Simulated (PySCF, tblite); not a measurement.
# C₄H₁₄BN₃Si: geometry, infrared bands and NMR shifts

Aim: predict the infrared bands and NMR shifts of C₄H₁₄BN₃Si (`CN(BN)[C@@H]1C[C@@H]1N[SiH3]`).

Programs: tblite 0.8.0 and PySCF 2.14.0, with density-fitted response routines of our own. Each step states its level of theory. These are calculated values for one molecule in the gas phase, unless marked as measured. Atoms are numbered from 0 throughout.

## 1. The molecule as given

23 atoms, charge 0, multiplicity 1; geometry from: force field or distance geometry start.

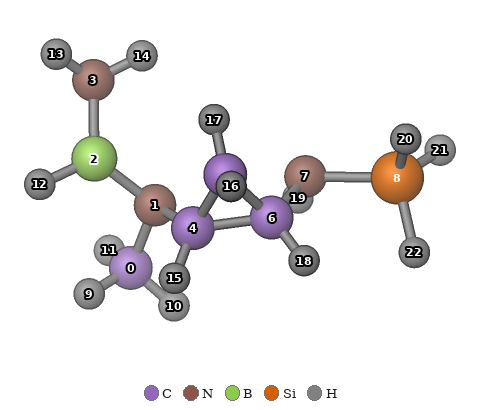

As it starts; carbon purple, nitrogen brown, boron green, silicon orange, hydrogen grey, atoms numbered.

## 2. Geometry optimisation with GFN2-xTB

The job: settings as JSON, then the geometry in Å.

```
{"job": {"kind": "relax", "xc": "GFN2-xTB", "basis": "xTB"}, "charge": 0, "multiplicity": 1}
C     -1.804000    -1.658500    -0.514200
N     -1.228700    -0.344400    -0.304600
B     -2.302000     0.680400    -0.080200
N     -2.345500     1.986600    -0.876800
C     -0.350900    -0.442800     0.844300
C      0.407800     0.764300     1.310600
C      1.133600    -0.338300     0.598300
N      1.633200     0.048400    -0.704400
Si     3.417700     0.037500    -0.559600
H     -2.504700    -1.893100     0.319100
H     -1.023100    -2.434500    -0.523200
H     -2.342800    -1.619400    -1.485300
H     -3.286000     0.379600     0.525900
H     -2.952800     2.670300    -0.415300
H     -1.403200     2.415600    -1.008000
H     -0.642500    -1.177500     1.647700
H      0.671500     0.877100     2.381900
H      0.182000     1.705900     0.801800
H      1.788300    -1.032000     1.145000
H      1.346900    -0.619700    -1.443400
H      3.772100     1.111100     0.371300
H      4.071600     0.150600    -1.866500
H      3.756400    -1.240200     0.118800
```

Started as:

```sh
> OMP_NUM_THREADS=1 python probes_run.py task.json out
```

One launch serves the whole session: the jobs run in the order shown.

The program printed:

```text
step      E/eV     max force
  0    -746.20507    3.467
  1    -746.59348    2.366
  2    -746.82415    2.626
  3    -746.92402    0.882
  4    -747.01844    0.651
  5    -747.06879    0.815
  6    -747.12226    0.686
  7    -747.16481    0.481
  8    -747.19102    0.345
  9    -747.20615    0.329
 10    -747.22804    0.347
 11    -747.24707    0.355
 12    -747.26603    0.372
 13    -747.28487    0.406
 14    -747.30543    0.372
 15    -747.32689    0.336
 16    -747.34798    0.321
 17    -747.36212    0.230
 18    -747.37013    0.220
 19    -747.37902    0.240
 20    -747.38885    0.326
 21    -747.40115    0.297
 22    -747.41560    0.352
 23    -747.43618    0.394
 24    -747.45203    0.292
 25    -747.46875    0.300
 26    -747.48010    0.253
 27    -747.49274    0.257
 28    -747.50583    0.356
 29    -747.50741    1.212
 30    -747.53771    0.353
 31    -747.55489    0.314
 32    -747.57413    0.309
 33    -747.59159    0.267
 34    -747.60624    0.243
 35    -747.62179    0.241
 36    -747.63758    0.263
 37    -747.65418    0.265
 38    -747.66713    0.416
 39    -747.68050    0.703
 40    -747.69785    0.266
 41    -747.72781    0.562
 42    -747.74772    0.593
 43    -747.77233    0.548
 44    -747.79629    0.328
 45    -747.80478    0.639
 46    -747.82452    0.515
 47    -747.85252    0.340
 48    -747.88407    0.316
 49    -747.89715    0.314
 50    -747.90875    0.299
 51    -747.92612    0.399
 52    -747.93829    0.370
 53    -747.94950    0.541
 54    -747.96144    0.284
 55    -747.96955    0.310
 56    -747.97696    0.308
 57    -747.98341    0.296
 58    -747.98906    0.227
 59    -747.99331    0.188
 60    -747.99802    0.151
 61    -748.00236    0.179
 62    -748.00665    0.147
 63    -748.01053    0.157
 64    -748.01479    0.149
 65    -748.01869    0.168
 66    -748.02290    0.124
 67    -748.02548    0.114
 68    -748.02739    0.109
 69    -748.02896    0.094
 70    -748.03065    0.081
 71    -748.03216    0.137
 72    -748.03385    0.087
 73    -748.03543    0.072
 74    -748.03680    0.081
 75    -748.03843    0.086
 76    -748.04028    0.100
 77    -748.04187    0.086
 78    -748.04307    0.090
 79    -748.04413    0.096
 80    -748.04530    0.074
 81    -748.04632    0.058
 82    -748.04699    0.071
 83    -748.04747    0.056
 84    -748.04792    0.058
 85    -748.04839    0.048
 86    -748.04885    0.050
 87    -748.04930    0.048
 88    -748.04976    0.079
 89    -748.05027    0.044
 90    -748.05082    0.042
 91    -748.05122    0.046
 92    -748.05166    0.045
 93    -748.05214    0.054
 94    -748.05265    0.056
 95    -748.05320    0.061
 96    -748.05388    0.059
 97    -748.05465    0.052
 98    -748.05535    0.050
 99    -748.05591    0.050
100    -748.05648    0.068
101    -748.05717    0.069
102    -748.05795    0.056
103    -748.05861    0.048
104    -748.05910    0.050
105    -748.05956    0.056
106    -748.06028    0.058
107    -748.06141    0.077
108    -748.06268    0.067
109    -748.06374    0.066
110    -748.06457    0.067
111    -748.06533    0.079
112    -748.06618    0.089
113    -748.06711    0.070
114    -748.06789    0.051
115    -748.06844    0.052
116    -748.06885    0.054
117    -748.06935    0.045
118    -748.06985    0.039
119    -748.07030    0.043
120    -748.07069    0.048
121    -748.07106    0.041
122    -748.07133    0.027
123    -748.07150    0.024
124    -748.07163    0.033
125    -748.07178    0.038
126    -748.07194    0.029
127    -748.07205    0.027
128    -748.07212    0.020
129    -748.07217    0.020
130    -748.07223    0.021
131    -748.07229    0.016
132    -748.07235    0.019
133    -748.07242    0.020
134    -748.07249    0.024
135    -748.07260    0.023
136    -748.07274    0.030
137    -748.07292    0.034
138    -748.07315    0.029
139    -748.07338    0.035
140    -748.07356    0.033
141    -748.07372    0.029
142    -748.07388    0.031
143    -748.07407    0.035
144    -748.07424    0.035
145    -748.07439    0.032
146    -748.07454    0.035
147    -748.07476    0.036
148    -748.07506    0.050
149    -748.07536    0.048
150    -748.07554    0.032
151    -748.07564    0.026
152    -748.07572    0.022
153    -748.07581    0.028
154    -748.07589    0.031
155    -748.07596    0.023
156    -748.07604    0.021
157    -748.07611    0.021
158    -748.07617    0.017
159    -748.07620    0.010
160    -748.07623    0.013
161    -748.07626    0.013
162    -748.07630    0.017
163    -748.07634    0.013
164    -748.07636    0.014
165    -748.07640    0.013
166    -748.07643    0.018
167    -748.07647    0.015
168    -748.07650    0.010
169    -748.07652    0.009
```

The steps of the relaxation: (not every step is listed)

```tsv
step	energy from step 0 (eV)	largest force (eV/Å)
0	0.0000	3.4668
1	-0.3884	2.3663
2	-0.6191	2.6258
3	-0.7190	0.8821
4	-0.8134	0.6511
5	-0.8637	0.8148
6	-0.9172	0.6858
7	-0.9597	0.4808
8	-0.9860	0.3446
23	-1.2311	0.3936
38	-1.4621	0.4160
53	-1.7444	0.5412
68	-1.8223	0.1093
83	-1.8424	0.0564
98	-1.8503	0.0504
113	-1.8620	0.0701
128	-1.8671	0.0205
143	-1.8690	0.0355
158	-1.8711	0.0170
164	-1.8713	0.0140
165	-1.8713	0.0134
166	-1.8714	0.0181
167	-1.8714	0.0147
168	-1.8714	0.0100
169	-1.8714	0.0092
```

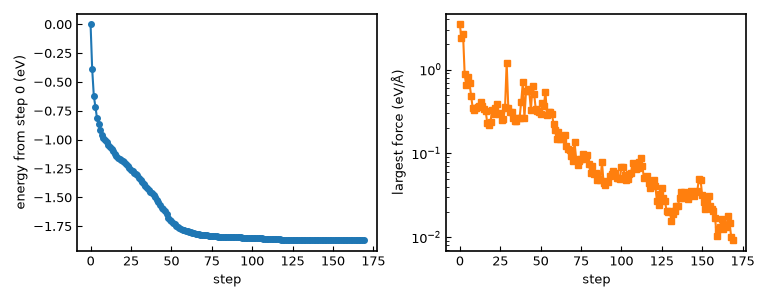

Energy and largest force along the relaxation.

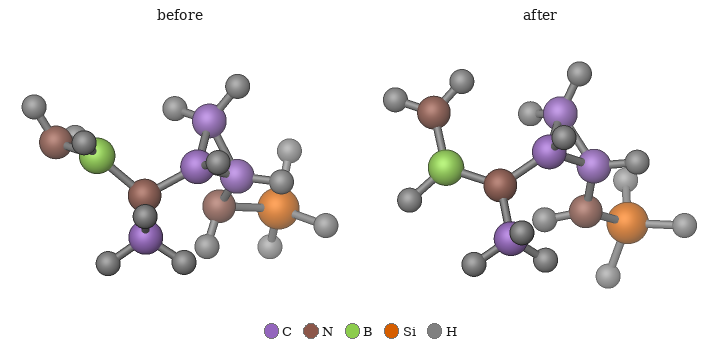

The geometry before (left) and after (right).

Close pairs (by a distance rule), those that changed most:

```tsv
bond	before (Å)	after (Å)	change (Å)
B2–N3	1.531	1.401	-0.130
N1–B2	1.501	1.411	-0.090
N7–Si8	1.790	1.719	-0.071
N3–H14	1.044	1.004	-0.040
C4–H15	1.127	1.092	-0.035
C5–H16	1.109	1.080	-0.029
N7–H19	1.037	1.011	-0.025
C6–N7	1.448	1.423	-0.025
```

The end geometry stands in the next job.

## 3. Harmonic vibrations with GFN2-xTB

The job: settings as JSON, then the geometry in Å.

```
{"job": {"kind": "ir", "xc": "GFN2-xTB", "basis": "xTB"}, "charge": 0, "multiplicity": 1}
C     -1.457304    -1.677946    -0.571816
N     -1.345832    -0.318984    -0.079458
B     -2.154861     0.727227    -0.571982
N     -2.253996     1.967742     0.070445
C     -0.486271    -0.239919     1.057308
C      0.395749     0.958629     1.291786
C      1.006031    -0.348283     0.858667
N      1.530882    -0.480476    -0.457486
Si     3.202616    -0.303837    -0.818849
H     -1.959816    -2.315232     0.166411
H     -0.470954    -2.104228    -0.770995
H     -2.042733    -1.685201    -1.487230
H     -2.766604     0.553266    -1.558996
H     -2.820388     2.717110    -0.281253
H     -1.827726     2.173442     0.955891
H     -0.883084    -0.727388     1.950356
H      0.537459     1.304470     2.304621
H      0.379552     1.740711     0.548680
H      1.585699    -0.905404     1.584406
H      0.858544    -0.142881    -1.133494
H      3.766044     1.039742    -0.606542
H      3.300224    -0.665760    -2.230773
H      3.902016    -1.239816     0.063320
```

The program printed:

```text
mode    cm-1     km/mol
  1      34.5      0.47
  2      71.4      0.28
  3     103.5      0.67
  4     133.6      0.40
  5     160.7      1.86
  6     175.7      0.71
  7     192.9      1.87
  8     213.3      1.16
  9     245.6      3.14
 10     318.6      7.69
 11     371.1      9.15
 12     418.8     22.94
 13     429.5    117.46
 14     514.6     13.12
 15     519.1     64.55
 16     568.1     19.67
 17     573.7     72.76
 18     576.4     95.80
 19     599.5     75.65
 20     742.5     26.91
 21     751.1    207.32
 22     798.3     41.36
 23     805.4    250.89
 24     820.3     73.49
 25     832.5    228.75
 26     856.7     44.70
 27     867.2      4.46
 28     954.8     97.39
 29     978.7     23.68
 30    1033.9      1.26
 31    1039.8      1.64
 32    1060.7      6.59
 33    1078.0      1.36
 34    1085.8     14.90
 35    1104.5     35.57
 36    1121.8      4.93
 37    1166.7     33.51
 38    1192.9     58.36
 39    1224.8     11.15
 40    1256.4     22.84
 41    1281.8     75.59
 42    1341.4     92.85
 43    1403.6    136.11
 44    1410.2     78.92
 45    1436.5    241.62
 46    1458.4     49.71
 47    1480.6      3.78
 48    1504.6     11.91
 49    1538.5    174.82
 50    2170.9    384.25
 51    2250.5    254.54
 52    2277.3    325.29
 53    2590.9    206.21
 54    2900.6     52.29
 55    2914.2     92.86
 56    2964.6     42.54
 57    3036.9     37.61
 58    3041.8     36.71
 59    3079.0     27.33
 60    3105.3     29.44
 61    3411.6      9.61
 62    3519.1      0.92
 63    3562.4      1.11
```

Which atoms move in the most intense modes:

```tsv
cm⁻¹	km/mol	atoms
751	207.3	H21 49 %, H22 37 %
805	250.9	H20 29 %, H21 26 %, H22 16 %
832	228.8	H20 18 %, H22 17 %, H16 11 %
1436	241.6	B2 30 %, N1 26 %, H10 13 %
2171	384.2	H20 93 %
2250	254.5	H22 94 %
2277	325.3	H21 96 %
2591	206.2	H12 92 %
```

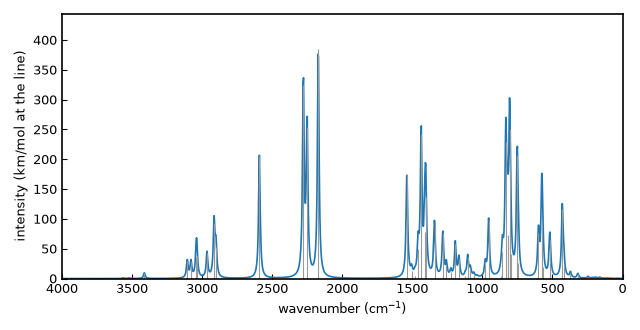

The infrared spectrum from these modes, unscaled. Lines are broadened to a width of 14 cm⁻¹ (Lorentzian).

## 4. Shielding tensors: PBE0/pcSseg-1

The job, as its differences from that of step 3:

```diff
@@ -1,2 +1,2 @@
-{"job": {"kind": "ir", "xc": "GFN2-xTB", "basis": "xTB"}, "charge": 0, "multiplicity": 1}
+{"job": {"kind": "nmr", "xc": "PBE0", "basis": "pcSseg-1"}, "charge": 0, "multiplicity": 1}
 C     -1.457304    -1.677946    -0.571816
```

With the program's defaults for keys left out, this is: GIAO PBE0/pcSseg-1 NMR shielding, non-relativistic, gas phase.

The program printed:

```text
coarse grid: 18920 points
cycle   1  E = -638.7858879527  dE =  1.163e+00  |g| = 5.458e-01  |ddm| = 4.207e+00
cycle   2  E = -638.7620796983  dE =  2.381e-02  |g| = 6.570e-01  |ddm| = 1.090e+00
cycle   3  E = -638.8562282726  dE = -9.415e-02  |g| = 8.045e-02  |ddm| = 6.448e-01
cycle   4  E = -638.8574614912  dE = -1.233e-03  |g| = 3.037e-02  |ddm| = 9.474e-02
cycle   5  E = -638.8576624922  dE = -2.010e-04  |g| = 9.172e-03  |ddm| = 3.492e-02
cycle   6  E = -638.8576800822  dE = -1.759e-05  |g| = 2.413e-03  |ddm| = 1.001e-02
cycle   7  E = -638.8576812821  dE = -1.200e-06  |g| = 5.019e-04  |ddm| = 2.038e-03
final grid: 176152 points
cycle   8  E = -638.9029291389  dE = -6.588e-05  |g| = 1.062e-02  |ddm| = 4.700e-02
cycle   9  E = -638.9029154303  dE =  1.371e-05  |g| = 1.326e-02  |ddm| = 2.204e-02
cycle  10  E = -638.9029559258  dE = -4.050e-05  |g| = 1.204e-03  |ddm| = 1.254e-02
cycle  11  E = -638.9029562306  dE = -3.049e-07  |g| = 3.232e-04  |ddm| = 1.275e-03
cycle  12  E = -638.9029562506  dE = -1.996e-08  |g| = 1.086e-04  |ddm| = 3.396e-04
cycle  13  E = -638.9029562531  dE = -2.459e-09  |g| = 2.980e-05  |ddm| = 1.083e-04
cycle  14  E = -638.9029562532  dE = -1.842e-10  |g| = 8.449e-06  |ddm| = 3.098e-05
converged SCF energy = -638.9029562532

GIAO shielding tensors (ppm)
atom      isotropic    diamagn.    paramagn.     s11        s22        s33       span
  0 C      144.523     245.154    -100.632    119.424    127.957    186.188     66.764
  1 N      183.889     325.290    -141.400    124.163    209.761    217.744     93.581
  2 B       75.791     197.896    -122.106     45.772     77.544    104.055     58.283
  3 N      190.744     317.980    -127.236    136.026    216.598    219.608     83.582
  4 C      150.548     250.451     -99.903    121.551    131.144    198.949     77.398
  5 C      170.061     256.086     -86.025    137.022    165.019    208.141     71.119
  6 C      151.363     249.637     -98.274    118.683    135.746    199.659     80.976
  7 N      246.355     324.577     -78.223    195.387    246.707    296.971    101.585
  8 Si     405.722     880.187    -474.464    357.170    381.685    478.312    121.143
  9 H       28.859      28.669       0.190     24.324     26.174     36.080     11.756
 10 H       28.513      31.010      -2.497     21.918     29.952     33.668     11.750
 11 H       28.731      30.099      -1.368     24.612     26.595     34.986     10.373
 12 H       27.566      31.971      -4.405     24.948     28.031     29.721      4.773
 13 H       28.981      29.386      -0.405     23.486     24.986     38.473     14.986
 14 H       29.046      33.314      -4.267     21.569     30.572     34.998     13.429
 15 H       29.366      32.595      -3.229     22.684     27.289     38.124     15.440
 16 H       30.958      33.168      -2.209     25.648     26.526     40.702     15.054
 17 H       31.458      34.845      -3.387     27.853     29.654     36.867      9.013
 18 H       29.516      33.404      -3.888     23.226     28.041     37.281     14.055
 19 H       31.482      36.370      -4.888     20.998     33.490     39.959     18.961
 20 H       26.916      28.940      -2.024     22.800     25.153     32.795      9.995
 21 H       27.129      29.044      -1.915     23.195     25.383     32.809      9.614
 22 H       27.076      29.096      -2.020     23.335     25.524     32.369      9.033
```

Wall time 96 s (1 thread of Arm Neoverse N1, shared host); peak memory 1.1 GiB.

Shifts follow as δ = σ(reference) − σ, with reference shieldings (ppm) from runs at the same level and on the same kind of geometry: 1H TMS 31.72, 13C TMS 186.9, 29Si TMS 349.2, 15N NH3 267.7, 11B BF3·OEt2 100.1. The references are single molecules in the gas phase, so shifts against H2O, NH3, PH3, H3PO4 or CFCl3 are not on the usual liquid scales and can be off by tens of ppm. Atoms listed in one row are averaged.

```tsv
atoms	environment	σ (ppm)	δ (ppm)	δ scaled to CDCl3
C0	methyl carbon bonded to N	144.5	42.4	39.5
C4	three-membered-ring carbon	150.5	36.4	33.6
C6	three-membered-ring carbon	151.4	35.6	32.8
C5	three-membered-ring carbon	170.1	16.9	14.5
H20, H21, H22	hydrogen on a silicon bonded to N	27.04	4.68	–
H12	hydrogen on a boron bonded to 2 N	27.57	4.15	–
H9, H10, H11	hydrogen on a methyl carbon bonded to N	28.70	3.02	2.95
H13, H14	hydrogen on a nitrogen bonded to B	29.01	2.70	–
H15	hydrogen on a three-membered-ring carbon	29.37	2.35	2.32
H18	hydrogen on a three-membered-ring carbon	29.52	2.20	2.18
H16	hydrogen on a three-membered-ring carbon	30.96	0.76	0.82
H17	hydrogen on a three-membered-ring carbon	31.46	0.26	0.35
H19	hydrogen on a nitrogen bonded to C, Si	31.48	0.23	–
N1	nitrogen bonded to 2 C, B	183.9	83.8	–
N3	nitrogen bonded to B, 2 H	190.7	77.0	–
N7	nitrogen bonded to C, Si, H	246.4	21.4	–
B2	boron bonded to 2 N, H	75.8	24.3	–
Si8	silicon bonded to N, 3 H	405.7	-56.6	–
```

The scaled column applies a straight-line fit of computed shieldings to shifts measured in CDCl3 (root-mean-square error 0.16 ppm for H, 1.9 ppm for C).

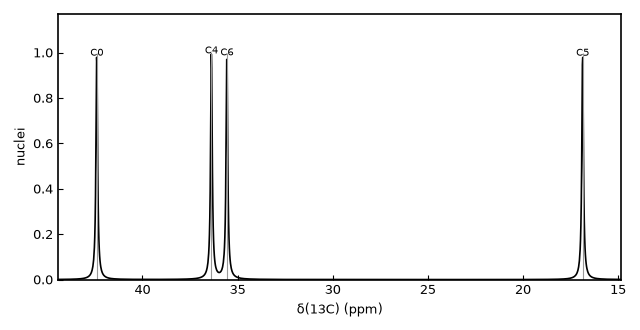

13C lines at the computed shifts, without couplings. Lines are broadened to a width of 0.10 ppm (Lorentzian).

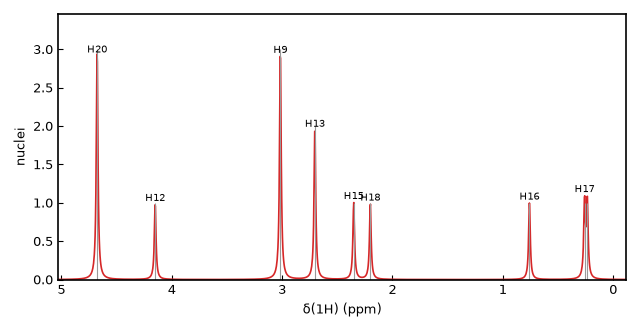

1H lines at the computed shifts, without couplings. Lines are broadened to a width of 0.02 ppm (Lorentzian).

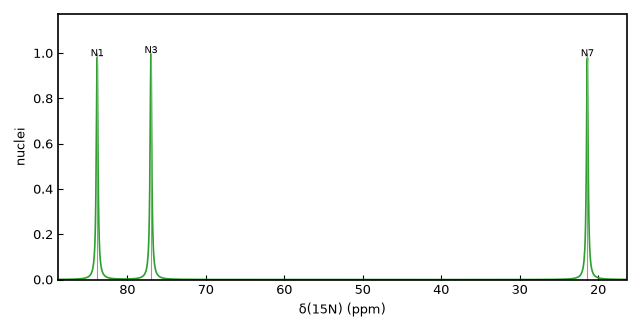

15N lines at the computed shifts, without couplings. Lines are broadened to a width of 0.25 ppm (Lorentzian).

Charges from the same density, by scheme (e):

```tsv
atoms	Mulliken	IAO	Hirshfeld	ESP fit
C0	-0.06	-0.30	-0.07	-0.39
N1	-0.64	-0.26	-0.11	-0.15
B2	0.35	0.12	0.12	0.41
N3	-0.48	-0.58	-0.26	-0.97
C4	-0.02	-0.05	0.01	-0.05
C5	-0.18	-0.34	-0.11	-0.34
C6	0.00	-0.03	0.00	0.08
N7	-0.62	-0.66	-0.23	-0.67
Si8	0.62	0.75	0.35	0.54
```

Mulliken charges:

C0 -0.06; N1 -0.64; B2 0.35; N3 -0.48; C4 -0.02; C5 -0.18; C6 0.00; N7 -0.62; Si8 0.62; H9 0.10; H10 0.12; H11 0.12; H12 -0.03; H13 0.19; H14 0.18; H15 0.12; H16 0.12; H17 0.13; H18 0.12; H19 0.21; H20 -0.12; H21 -0.11; H22 -0.11

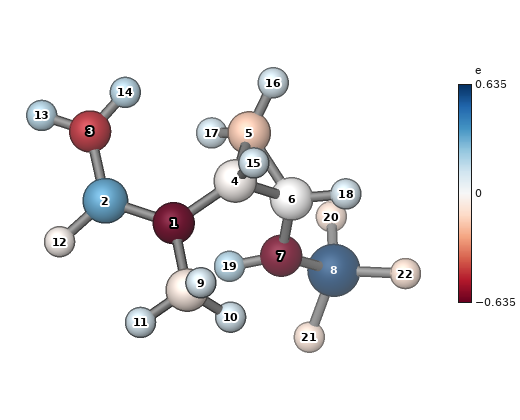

Mulliken charges, as colours on the atoms.

Mayer bond orders: C0–N1 0.96, N1–B2 1.13, B2–N3 1.26, N1–C4 0.97, C4–C5 0.96, C5–C6 0.94, C6–N7 0.99, N7–Si8 1.00, C6–C4 0.93.

Ring of atoms C4, C5, C6: NICS(0) -38.6, NICS(1) -8.1, NICS(1)zz -17.9 ppm (means of both faces).

The two faces differ (NICS(1)zz -12.6 and -23.3 ppm).

In rings of three or four atoms NICS is ruled by the nearby σ bonds, so it says little on aromaticity.

## 5. What came out

| quantity | value |
| --- | --- |
| strongest single infrared mode (GFN2-xTB) | 2171 cm⁻¹, 384 km/mol |
| zero-point energy (GFN2-xTB) | 115.3 kcal/mol |
| 13C shifts against TMS (PBE0/pcSseg-1) | 42.4, 36.4, 35.6, 16.9 ppm |
| 1H shifts against TMS (PBE0/pcSseg-1, means over atoms taken as alike) | 4.68, 4.15, 3.02, 2.70, 2.35, 2.20, 0.76, 0.26, 0.23 ppm |
| 15N shifts against NH3 (PBE0/pcSseg-1) | 83.8, 77.0, 21.4 ppm |
| 11B shifts against BF3·OEt2 (PBE0/pcSseg-1) | 24.3 ppm |
| 29Si shifts against TMS (PBE0/pcSseg-1) | -56.6 ppm |

Relaxing lowered the energy by 1.871 eV in 169 steps; the close pair that moved most is B2–N3, from 1.531 to 1.401 Å. No mode is imaginary among the 63: a minimum at this level. The strongest single mode, at 2171 cm⁻¹, moves mainly H20. GFN2-xTB is a fitted tight-binding method: band positions and strengths are rough. Its intensities can rank the bands wrongly. At PBE0/pcSseg-1: Shielding is most anisotropic at Si8 (span 121 ppm, paramagnetic term -474 ppm).
